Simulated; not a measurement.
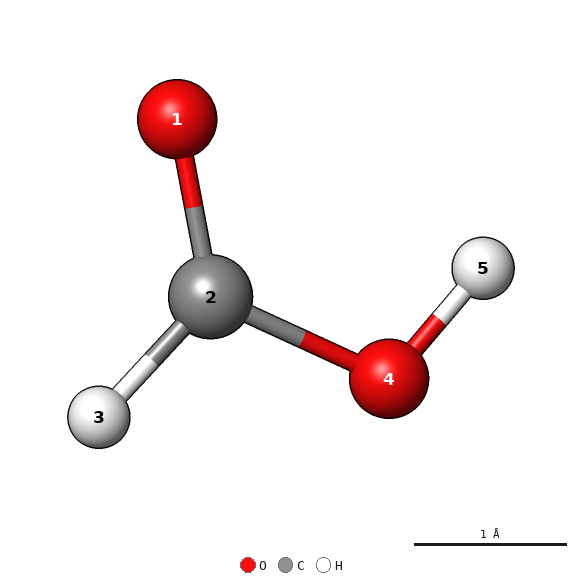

Orthographic view with a scale bar. The geometry was computed by an optimisation with PBE0-D4/def2-TZVP.

Give an XYZ file in the frame of the picture: x to the right, y up, z towards the viewer, origin at the mean of the atomic positions.

```xyz
5
CH2O2
O   -0.62   1.17   0.18
C   -0.40   0.00   0.11
H   -1.14  -0.80   0.29
O    0.77  -0.55  -0.21
H    1.39   0.18  -0.37
```

The PBE0-D4/def2-TZVP relaxation behind this (5 atoms in its input) needed 8 s on 2 threads of Arm Neoverse V1. The host was shared, so the time is rough. The program was a development build.
